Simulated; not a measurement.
# ZnNi (Pm-3m): phonons and vibrational spectra

Aim: the vibrations of ZnNi (Pm-3m), their spectra, and whether the structure is stable.

Program: an electronic-structure code. Level of theory: DFT PBEsol, scalar-relativistic, plane waves, PAW; PAW set soft_1. Results are calculated unless marked as measured.

The database entry behind the starting cell is an old determination (1936), so it need not match the best structure at ambient conditions.

## (1) Starting point

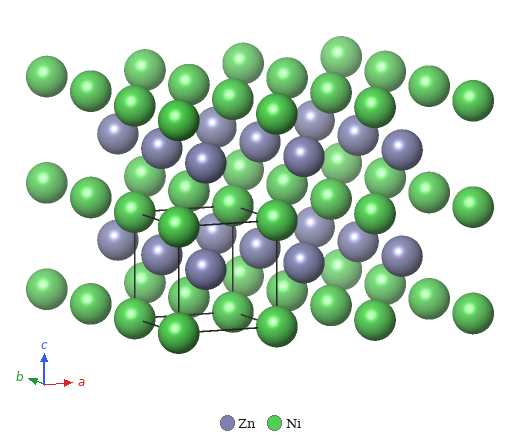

The starting structure, seen from a free direction (zinc blue, nickel green). 3×3×2 cells are drawn. Some periodic images of atoms are drawn too.

As a file:

```cif
data_structure
_symmetry_space_group_name_H-M 'Pm-3m'
_symmetry_Int_Tables_number 221
_cell_length_a 2.9083
_cell_length_b 2.9083
_cell_length_c 2.9083
_cell_angle_alpha 90.000
_cell_angle_beta 90.000
_cell_angle_gamma 90.000
_cell_volume 24.60
loop_
_atom_site_label
_atom_site_type_symbol
_atom_site_symmetry_multiplicity
_atom_site_Wyckoff_symbol
_atom_site_fract_x
_atom_site_fract_y
_atom_site_fract_z
_atom_site_occupancy
Zn1 Zn 1 b 0.50000 0.50000 0.50000 1
Ni1 Ni 1 a 0.00000 0.00000 0.00000 1
```

## (2) Coarse relaxation

The start is far from rest, so a relaxation with loose tolerances brings it close first.

Contents of input.yaml:

```yaml
crystal:
  lattice:
    - [2.9083, 0.0, 0.0]
    - [0.0, 2.9083, 0.0]
    - [0.0, 0.0, 2.9083]
  atoms:
    - { symbol: Zn, position: [0.5, 0.5, 0.5] }
    - { symbol: Ni, position: [0.0, 0.0, 0.0] }
kpoints:
  mp_grid: { grid: [8, 8, 8] }
hamiltonian:
  xc: pbesol
  pseudopotentials: { kind: paw, paw: { folder: soft_1 }, xc_functional: pbe }
scf:
  occupations: { method: gaussian, width: 0.1 }
output:
  forces: true
  stress: true
  eigenvalues: true
relax:
  adjacent_minimum: "off"
  f_tol: 0.05
  max_steps: 80
  cell: { stress_tol: 0.5 }
```

Command:

```sh
$ dft run input.yaml --threads 4 --pin off --max-ram 10240MiB --backend cpu --events-out ev --progress --plain --runs-dir out
```

Numbers of over 12 decimals in the logs are rounded to 6 here.

The log of the run:

```text
The last accepted step is kept in <dir> (removed where the run ends without a failure and the disk answers)
Engine: dft, aarch64-unknown-linux-gnu
Pseudopotentials: kind: paw
Pseudopotential: Zn, paw, valence charge 12, recommended cutoff 420 eV (normal), soft_1/Zn.paw
Pseudopotential: Ni, paw, valence charge 18, recommended cutoff 420 eV (normal), soft_1/Ni.paw
Functional definition: PBEsol
[...]
--- Relaxed structure (4 steps of the walk, 4 accepted, 1 SCFs on fresh bases) ---
  F+E_penalty+E_count = -9086.41037189 eV   max|allowed force component| = 9.861e-31 eV/Å   (the final SCF, on the basis selected at the relaxed cell)
  cell:  # Å, volume = 22.9396 Å³
    - [2.841376, 0, 0]
    - [0, 2.841376, 0]
    - [0, 0, 2.841376]
  atoms:
    - { symbol: Zn, position: [0.5, 0.5, 0.5] }
    - { symbol: Ni, position: [0, 0, 0] }
[key lines of the parts left out:]
SCF converged after 6 iterations
Free energy (F): -9086.410372 eV
Fermi energy:    15.668110 eV
P = ⅓ Tr σ = -0.0166 GPa (-0.166 kbar)
```

Elapsed: 1.8 s, on 4 threads of Arm Neoverse V2, shared host; peak memory 0.31 GiB.

This run has no spin polarisation, although Ni can carry a moment.

Step by step:

| step | energy less that of the first step (eV) | largest force component (eV/Å) | pressure (GPa) | volume (Å³) |
| --- | --- | --- | --- | --- |
| 1 | 0.0000 | 0.0000 | -10.14 | 24.60 |
| 2 | -0.0479 | 0.0000 | -4.47 | 23.58 |
| 3 | -0.0575 | 0.0000 | 0.73 | 22.84 |
| 4 | -0.0576 | 0.0000 | -0.04 | 22.94 |
| 5* | -0.0564 | 0.0000 | -0.02 | 22.94 |

Relaxation steps marked * repeat the geometry before them on a plane-wave basis chosen anew for their cell, so energy and pressure can jump there.

Forces are held to the 48 operations that the run works with; a distortion that breaks them can't arise in this run.

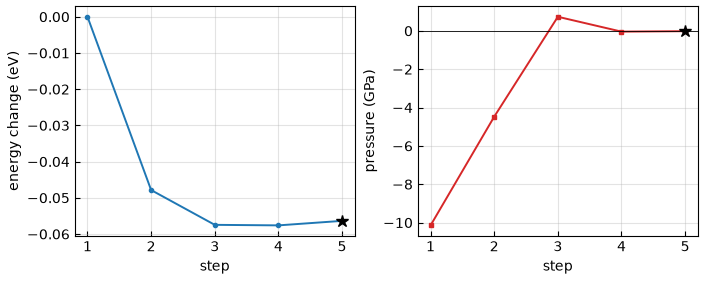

Energy and pressure along the relaxation. Stars mark steps on a basis chosen anew.

| conventional cell, symmetrised | before | after | change |
| --- | --- | --- | --- |
| a (Å) | 2.908 | 2.841 | -2.3 % |
| b (Å) | 2.908 | 2.841 | -2.3 % |
| c (Å) | 2.908 | 2.841 | -2.3 % |
| volume (Å³/atom) | 12.30 | 11.47 | -6.7 % |

Final coordinates:

```cif
data_structure
_symmetry_space_group_name_H-M 'P 1'
_symmetry_Int_Tables_number 1
_cell_length_a 2.8414
_cell_length_b 2.8414
_cell_length_c 2.8414
_cell_angle_alpha 90.000
_cell_angle_beta 90.000
_cell_angle_gamma 90.000
_cell_volume 22.94
loop_
_atom_site_label
_atom_site_type_symbol
_atom_site_fract_x
_atom_site_fract_y
_atom_site_fract_z
_atom_site_occupancy
Zn1 Zn 0.50000 0.50000 0.50000 1
Ni2 Ni 0.00000 0.00000 0.00000 1
```

This step gave:

- pressure: -0.01661 GPa
- volume per atom: 11.47 Å³
- gap on the k-mesh: 0 eV

In this step the volume went from 12.30 to 11.47 Å³/atom.

## (3) Relaxation

Harmonic phonons are second derivatives at a point where the forces vanish, and they are wanted at zero stress, so atoms and cell are relaxed first.

input.yaml, the sections that differ from step 2:

```yaml
crystal:
  lattice:
    - [2.8413756764, 0.0, 0.0]
    - [0.0, 2.8413756764, 0.0]
    - [0.0, 0.0, 2.8413756764]
  atoms:
    - { symbol: Zn, position: [0.5, 0.5, 0.5] }
    - { symbol: Ni, position: [0.0, 0.0, 0.0] }
kpoints:
  mp_grid: { grid: [14, 14, 14] }
relax:
  adjacent_minimum: "off"
  f_tol: 0.005
  max_steps: 80
  cell: { stress_tol: 0.05 }
# hamiltonian, scf, output: as in step 2
```

The log of the run:

```text
[...]
Crystal: 2 atoms, lattice volume = 22.940 Å³
Basis set: ecut = 420 eV, 461 PW (Γ), exchange–correlation on 40×40×40 points (8 copies of the dense FFT grid, shifted against one another)
Bands: 19, of which v1, the nominal top of the filled ones, is band 15 counted from 1 (14 counted from 0)
Symmetry: 48 space group operations
[...]
k-points: 120 of 2744
[...]
k-point 119: bands = [... 11 lower, 12.2992, 15.1286, 15.1286, 20.7901, 21.2322, 21.2322, 21.2322, 21.8571]
--- Relaxed structure (1 steps of the walk, 1 accepted, 1 SCFs on fresh bases) ---
[...]
cell:  # Å, volume = 22.9396 Å³
    - [2.8413756764, 0.0, 0.0]
    - [0.0, 2.8413756764, 0.0]
    - [0.0, 0.0, 2.8413756764]
  atoms:
    - { symbol: Zn, position: [0.5, 0.5, 0.5] }
    - { symbol: Ni, position: [0.0, 0.0, 0.0] }
[key lines of the parts left out:]
SCF converged after 6 iterations
Free energy (F): -9086.408130 eV
Fermi energy:    15.757391 eV
P = ⅓ Tr σ = 0.0117 GPa (0.117 kbar)
```

Wall time 1.8 s (4 threads); peak memory 0.36 GiB.

Little changed from the start: no atom moved by 0.005 Å and no cell edge by 0.1 %.

Numbers from this step:

```
pressure : 0.01174 GPa
```

In this step the volume went from 11.47 to 11.47 Å³/atom.

## (4) Tight relaxation

Phonons need a cell at rest on their own settings, so the relaxation is repeated with tight tolerances on forces and stress, using the mesh and the filling of the phonon run that follows.

input.yaml, the sections that differ from step 3:

```yaml
kpoints:
  mp_grid: { grid: [16, 16, 16] }
scf:
  occupations: { method: methfessel_paxton, width: 0.2 }
relax:
  adjacent_minimum: "off"
  f_tol: 0.001
  max_steps: 60
  cell: { stress_tol: 0.01 }
# crystal, hamiltonian, output: as in step 3
```

The log of the run:

```text
[...]
Crystal: 2 atoms, lattice volume = 22.940 Å³
Basis set: ecut = 420 eV, 461 PW (Γ), exchange–correlation on 40×40×40 points (8 copies of the dense FFT grid, shifted against one another)
Bands: 19, of which v1, the nominal top of the filled ones, is band 15 counted from 1 (14 counted from 0)
Symmetry: 48 space group operations
[...]
k-points: 165 of 4096
[...]
k-point 164: bands = [... 11 lower, 12.3000, 15.1286, 15.1286, 20.7957, 21.2361, 21.2361, 21.2361, 21.8605]
--- Relaxed structure (3 steps of the walk, 3 accepted, 1 SCFs on fresh bases) ---
[...]
cell:  # Å, volume = 22.9354 Å³
    - [2.841204, 0, 0]
    - [0, 2.841204, 0]
    - [0.0, 0, 2.841204]
  atoms:
    - { symbol: Zn, position: [0.5, 0.5, 0.5] }
    - { symbol: Ni, position: [0, 0, 0] }
[key lines of the parts left out:]
SCF converged after 6 iterations
Free energy (F): -9086.405869 eV
Fermi energy:    15.744547 eV
P = ⅓ Tr σ = 0.0007 GPa (0.007 kbar)
```

Elapsed: 3.8 s, on 4 threads; peak memory 0.39 GiB.

Little changed from the start: no atom moved by 0.005 Å and no cell edge by 0.1 %.

Numbers from this step:

```
pressure : 7.26e-4 GPa
```

The forces vanish by symmetry and the pressure is 0.001 GPa, within the tolerances set. The cell now holds 11.47 Å³/atom.

## (5) Modes at Γ

The zone centre comes first: it holds the modes that light can see, as far as symmetry allows. No field response is asked, since the mesh shows no gap.

input.yaml, the sections that differ from step 4:

```yaml
crystal:
  lattice:
    - [2.8412038642, 0.0, 0.0]
    - [0.0, 2.8412038642, 0.0]
    - [0.0, 0.0, 2.8412038642]
  atoms:
    - { symbol: Zn, position: [0.5, 0.5, 0.5] }
    - { symbol: Ni, position: [0.0, 0.0, 0.0] }
output:
  eigenvalues: true
phonons:
  method: dfpt
# kpoints, hamiltonian, scf: as in step 4
# relax: removed
```

The log of the run:

```text
[...]
Crystal: 2 atoms, lattice volume = 22.935 Å³
Basis set: ecut = 420 eV, 461 PW (Γ), exchange–correlation on 40×40×40 points (8 copies of the dense FFT grid, shifted against one another)
Bands: 19, of which v1, the nominal top of the filled ones, is band 15 counted from 1 (14 counted from 0)
Symmetry: 48 space group operations
k-points: 405 of 4096 (irreducible under 8 space group operations, time reversal used)
[...]
SCF iter   1: F=—  HF=-9086.943002 eV  |F-HF|=—  |Δ(HF+E_count)|=         —  Δρ=1.20e-1  dr2=3.14e0  ethr=3.10e-3  ⟨swp⟩=5.0  Hψ=38205  notcnv=0
[...]
SCF iter  10: F=-9086.405869 eV  HF=-9086.405869 eV  |F-HF|=0.00e0  |Δ(HF+E_count)|=  3.27e-11  S|Δr|=    0.00e0  Δρ=5.25e-8  dr2=4.25e-13  ethr=1.00e-12  ⟨swp⟩=5.5  Hψ=39965  notcnv=0
SCF 1 converged in 10 iterations: F = -9086.405869 eV  dr2 = 4.25e-13
[...]
DFPT response loops at Γ: preconditioner auto → Kerker (q_TF=auto, 2.853 Å⁻¹) (partly filled bands, converged f_vac=0.000); β = 1.00, the filter's whole step (`scf.mixing.beta` (0.50) is not read by the response loops under this deck's `scf.mixing.preconditioner`; to damp them name `kerker` or `kerker_dos`, under which they read `scf.mixing.beta`, and type it under 1.00, their step now; both keys bind the ground state too); Broyden in place of MSR1
SCF converged after 10 iterations
[...]
Free energy (F): -9086.405869 eV
[...]
Internal energy: -9086.402674 eV  (E = F + TS)
E sigma→0 (E₀):  -9086.405070 eV
Entropy (-TS):   -0.003195 eV (-1.598 meV/atom)
Fermi energy:    15.744547 eV
[...]
--- Band table (eV; the first three rows and the last of 405) ---
  k-point 0: bands = [... 11 lower, 13.4487, 14.7798, 14.7798, 14.7798, 23.0754, 23.0754, 23.0754, 28.6818]
  k-point 1: bands = [... 11 lower, 13.4538, 14.7406, 14.7406, 14.7761, 22.4115, 23.2055, 23.2055, 28.7111]
  k-point 2: bands = [... 11 lower, 13.4612, 14.6327, 14.6327, 14.7653, 20.9903, 23.5855, 23.5855, 28.7999]
  k-point 404: bands = [... 11 lower, 12.3000, 15.1286, 15.1286, 20.7957, 21.2361, 21.2361, 21.2361, 21.8605]
--- Phonons (Γ-DFPT): 2 representative perturbations + reference, on 405 of 4096 k-points (Σ response iterations 7) ---
  k mesh reduced under 8 symmetry operations, with k and −k counted as one. Each operation leaves every solved perturbation unchanged. A smaller set is not used because it would not reduce the number of displacements times k-points to solve
  ASR residual: 4.972e-5 → 0.000e0 eV/Å²; symmetrization residual: 3.668e-6 eV/Å²
  ASR residual per site (eV/Å²): 4.97e-5 2.01e-6
  Γ frequencies (cm⁻¹): 0.00 0.00 0.00 251.96 251.96 251.96
  non-analytic LO–TO correction: not included (Born effective charges unavailable; polar crystals: no LO–TO splitting at Γ)
```

Elapsed: 12 s, on 4 threads; peak memory 0.87 GiB; 44 s of CPU time.

Reading the cycles: dr2 is the Hartree energy of the density residual (eV), the measure of convergence; HF is the Harris–Foulkes estimate of the energy, which meets the free energy F at convergence.

Numbers from this step:

```yaml
sum_rule_residual_before_enforcement: 4.97e-5 eV/Å²
point_group: m-3m
highest_optical_mode_at_the_zone_centre_no_lo_to_term: 252.0 cm⁻¹
lowest_optical_zone_centre_mode: 252.0 cm⁻¹
```

Patterns of degenerate modes are one choice out of their space. Modes at Γ, with each element's share of the kinetic energy:

| mode | frequency (cm⁻¹) | symmetry | Zn % | Ni % |
| --- | --- | --- | --- | --- |
| 1 | 0.0 | acoustic | 53 | 47 |
| 2 | 0.0 | acoustic | 53 | 47 |
| 3 | 0.0 | acoustic | 53 | 47 |
| 4 | 252.0 | T1u | 47 | 53 |
| 5 | 252.0 | T1u | 47 | 53 |
| 6 | 252.0 | T1u | 47 | 53 |

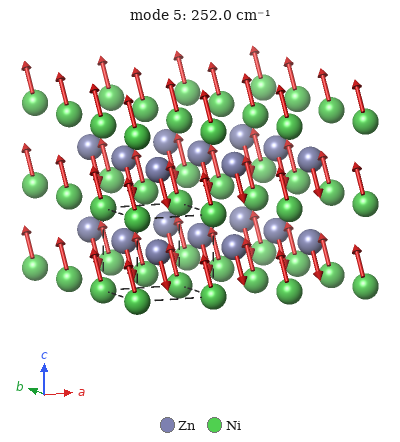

Displacement patterns of mode 5 at Γ; arrows are exaggerated. 3×3×2 cells are drawn. Some periodic images of atoms are drawn too.

Before it was imposed, the acoustic sum rule was missed by 5.0e-5 eV/Å². Small misses are needed for a sound result but don't prove that mesh and cutoff are converged. The lowest optical mode is real, 252 cm⁻¹.

(Continued in part 2 of 2.)

[Logs are printed without paths, hosts, clocks, repeated set-up lines and the standing remarks that a program may print on its own settings, such as how far it seeks lower states.]

[Hosts, paths, dates, database ids (printed as entryN), source tags and the programs' standing remarks are cut or masked in the printed files.]
